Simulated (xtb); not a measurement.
**C3H9Cu3 ((CuMe)3 ring): GFN2-xTB**

Wanted: a single-point energy of C3H9Cu3 ((CuMe)3 ring). 

The calculation is run with xtb 6.7.1.

1 further run of the same task is left out (set aside as unsound or not needed).

### Step 1. The structure to begin with

C3H9Cu3: 15 atoms, total charge 0, spin state singlet. The shape comes from GFN2-xTB, which is rough for such elements, and wasn't checked as a minimum.

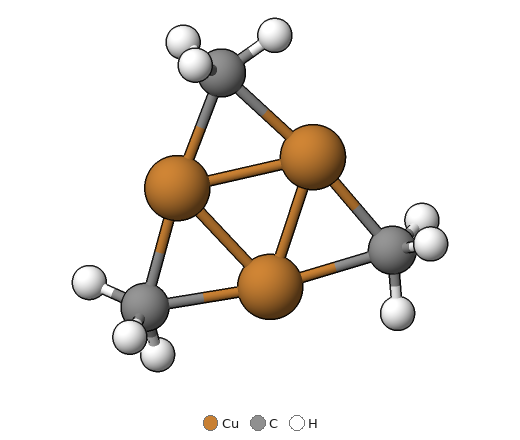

Viewed from a chosen angle; copper orange, carbon grey, hydrogen white.

### Step 2. A single-point energy at GFN2-xTB

xcontrol

```
$scc
   guess=sad
$end
```

struc.tmol

```
$coord
      1.361339802919      1.815743346847     -1.179000129154  cu
      4.427401542863      0.771197231460      1.187636177544  c
      1.064180369822     -1.416670983848      1.859131458668  cu
     -2.453998345439     -3.324954219018      2.173052762491  c
     -2.449651975352     -0.417270425579     -0.680641555568  cu
     -1.935192935184      2.600830065322     -3.347593137991  c
      4.797636685200      2.628968087318      2.010819774692  h
      5.079886179174     -0.556165295739      2.657767513457  h
      5.796167969452      0.501325443602     -0.337221626939  h
     -2.710868817559     -3.031555340908      4.201390298358  h
     -4.404082322485     -3.451093437837      1.449155375931  h
     -1.722277492723     -5.240626283335      1.926972626542  h
     -3.415056360640      1.606153822364     -4.412604987307  h
     -2.811591220002      4.334502606577     -2.658712376520  h
     -0.623911977306      3.179615382773     -4.850152174203  h
$end
```

Started as:

```sh
$ xtb --input xcontrol --gfn2 -u 0 -- struc.tmol > out.txt 2> xtb.err
```

The log of the run:

```text
* xtb version 6.7.1
[...]
          :  # basis functions                  51          :
[...]
          :  # electrons                        54          :
[...]
          :  Hamiltonian                  GFN2-xTB          :
[...]
          :  net charge                          0          :
          :  unpaired electrons                  0          :
[...]
   *** convergence criteria satisfied after 13 iterations ***
[...]
         ::                     SUMMARY                     ::
         :::::::::::::::::::::::::::::::::::::::::::::::::::::
         :: total energy             -22.654031112256 Eh    ::
         :: gradient norm              0.000267236916 Eh/a0 ::
         :: HOMO-LUMO gap              6.273435741213 eV    ::
         ::.................................................::
         :: SCC energy               -22.812365015649 Eh    ::
         :: -> isotropic ES            0.019340216766 Eh    ::
         :: -> anisotropic ES          0.002594710927 Eh    ::
         :: -> anisotropic XC         -0.021866222551 Eh    ::
         :: -> dispersion             -0.010699019694 Eh    ::
         :: repulsion energy           0.158333903393 Eh    ::
         :: add. restraining           0.000000000000 Eh    ::
         :: total charge               0.000000000000 e     ::
         :::::::::::::::::::::::::::::::::::::::::::::::::::::
[...]
        27        2.0000           -0.3301557              -8.9840 (HOMO)
        28                         -0.0996111              -2.7106 (LUMO)
[...]
     #   Z          covCN         q      C6AA      α(0)
     1  29 cu       3.280     0.121   147.436    27.649
     2   6 c        4.240    -0.237    25.138     7.121
     3  29 cu       3.256     0.133   147.235    27.630
     4   6 c        4.235    -0.240    25.206     7.130
     5  29 cu       3.228     0.145   147.034    27.611
     6   6 c        4.239    -0.239    25.173     7.126
     7   1 h        0.924     0.028     2.620     2.532
     8   1 h        0.927     0.050     2.316     2.380
     9   1 h        0.924     0.029     2.605     2.524
    10   1 h        0.924     0.028     2.611     2.527
    11   1 h        0.926     0.049     2.329     2.387
    12   1 h        0.924     0.028     2.621     2.532
    13   1 h        0.924     0.041     2.431     2.438
    14   1 h        0.924     0.021     2.712     2.575
[...]
     #   Z sym  total        # sym  WBO       # sym  WBO       # sym  WBO
 ---------------------------------------------------------------------------
     1  29 cu   1.406 --     2 c    0.472     6 c    0.458     5 cu   0.167
                             3 cu   0.163
     2   6 c    3.915 --     7 h    0.972     9 h    0.968     8 h    0.911
                             1 cu   0.472     3 cu   0.422
     3  29 cu   1.377 --     4 c    0.469     2 c    0.422     5 cu   0.168
                             1 cu   0.163
     4   6 c    3.915 --    12 h    0.972    10 h    0.971    11 h    0.913
                             3 cu   0.469     5 cu   0.420
     5  29 cu   1.349 --     6 c    0.433     4 c    0.420     3 cu   0.168
                             1 cu   0.167
     6   6 c    3.917 --    14 h    0.987    15 h    0.936    13 h    0.934
                             1 cu   0.458     5 cu   0.433
     7   1 h    0.999 --     2 c    0.972
[...]
molecular dipole:
                 x           y           z       tot (Debye)
 q only:       -0.063      -0.081      -0.022
   full:       -0.060      -0.079      -0.025       0.260
molecular quadrupole (traceless):
[...]
          | TOTAL ENERGY              -22.654031112256 Eh   |
          | GRADIENT NORM               0.000267236916 Eh/α |
          | HOMO-LUMO GAP               6.273435741213 eV   |
           -------------------------------------------------
[...]
```

Standard error:

```text
normal termination of xtb
```

Wall time 0.094 s (1 thread of Intel Xeon at 2.70GHz, shared host).

### Step 3. What came out

Level: GFN2-xTB.

| quantity | value |
| --- | --- |
| total energy | -22.65403 Eh |
| dipole moment | 0.26 D |
| HOMO energy | -8.98 eV |
| LUMO energy | -2.71 eV |
| HOMO–LUMO gap | 6.27 eV |
| dispersion energy | -28.09 kJ/mol |
| mean polarisability (D4 model) | 126.6 bohr³ |
